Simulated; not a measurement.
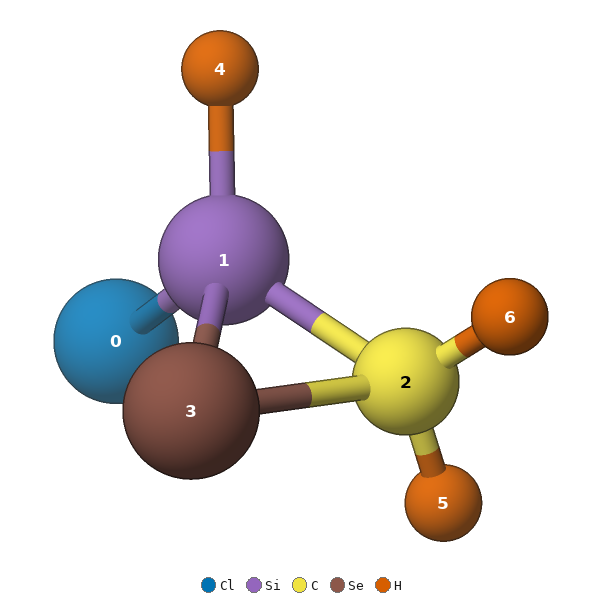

The structure as it stands in the input. Atoms are numbered from 0, in the order of the input.

Input file:

```yaml
crystal:
  periodic: [false, false, false]
  atoms:
    - {symbol: Cl, position_ang: [0.881601, -1.759814, -1.603583]}
    - {symbol: Si, position_ang: [0.014023, -0.863915, 0.008006]}
    - {symbol: C, position_ang: [-0.193047, 0.951976, -0.006421]}
    - {symbol: Se, position_ang: [1.201109, 0.400007, 1.372614]}
    - {symbol: H, position_ang: [-1.035577, -1.750183, 0.539659]}
    - {symbol: H, position_ang: [0.250239, 1.532771, -0.808551]}
    - {symbol: H, position_ang: [-1.057148, 1.421056, 0.452575]}
basis:
  gaussian: {orbitals: "6-31G*"}
hamiltonian: {xc: {name: BLYP}, dispersion: d3bjatm}
md: {timestep: 1 fs, n_steps: 20, ensemble: nve, temperature: 300, initial_velocities: maxwell_boltzmann, seed: 801}
```

It was started with:

```sh
dft run in.yaml --threads 2 --pin off --events-out ev --progress --plain --max-ram 4352MiB
```

What the program printed (its end):

```
mean field -86828.22139978 eV, -3190.8782821596 hartree, gradient 1.1e-5 eV, S^2 0.000000; 1 other end points of the search recorded, 0 dependent functions left out
the calculation of the forces begins
reference -86828.22170886 eV, -3190.8782935182 hartree; 37, 37 occupied and 57, 57 virtual orbitals, 1096 factors
md step    20: t =    20.00 fs  T =   220.1 K  F+E_penalty+E_count = -86828.68378168 eV  E_kin = 0.142238 eV  conserved = -86828.54154346 eV  (50 SCF iters, 3 dispersion substeps)
Total energy: -86828.68409076 eV, -3190.8952857395 hartree
Atom 0 at     0.890763    -1.793122    -1.667879 Å, force    -0.227936     0.174736     0.410522 eV/Å
Atom 1 at    -0.015604    -0.907760     0.033515 Å, force    -0.246816     0.561980    -0.304130 eV/Å
Atom 2 at    -0.175178     1.014680     0.000579 Å, force    -1.002094     0.052765    -0.134629 eV/Å
Atom 3 at     1.204734     0.419883     1.391603 Å, force     0.314290    -0.231985     0.427242 eV/Å
Atom 4 at    -1.089030    -1.866839     0.540575 Å, force     0.451689     0.494414    -0.181064 eV/Å
Atom 5 at     0.308454     1.575908    -0.822176 Å, force    -0.193157    -0.292138     0.203585 eV/Å
Atom 6 at    -1.055588     1.583277     0.444670 Å, force     0.904024    -0.759772    -0.421525 eV/Å
Dipole moment:    -0.335397     0.127693     0.043635 e Å
```

Self-consistency was reached.

Time and hardware: the run behind this (7 atoms in its input) took 40 s of wall time on 2 threads of Arm Neoverse V1. The host was shared with other jobs. The program was a development build.
